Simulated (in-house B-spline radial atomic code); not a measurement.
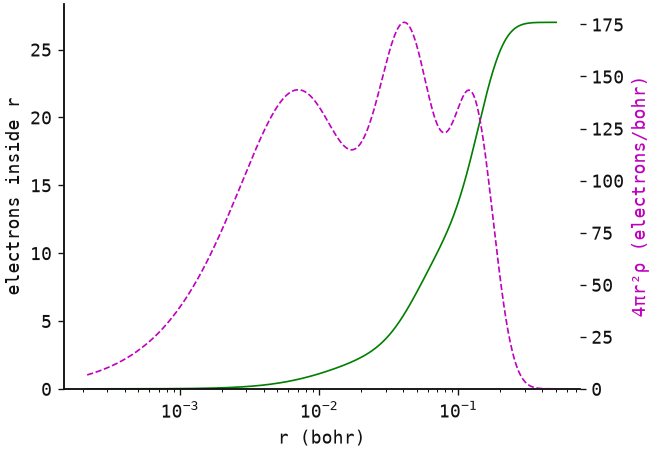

System: the Np⁶⁶⁺ ion, configuration [Ar] 3d9 (high spin). Computed with an in-house B-spline radial code: scalar-relativistic (spin-free one-electron X2C) SCAN, spin-polarised, spherical fractional occupations, Fermi nucleus, basis-set limit. Radial functions and radii carry no picture-change correction.

The plot shows the number of electrons inside radius r (solid) and the radial density 4πr²ρ (dashed).

> What does the plot show?

The count levels off at 27 electrons. Half of them lie within 0.0979 bohr, 90 % within 0.189 bohr and 99 % within 0.271 bohr. The radial density has minima at 0.017 and 0.079 bohr, where the count stands at 2.0 and 11.1; these part the shells that the density resolves.

Time and hardware: the calculation behind this took 0.2 s on one thread (processor not recorded).
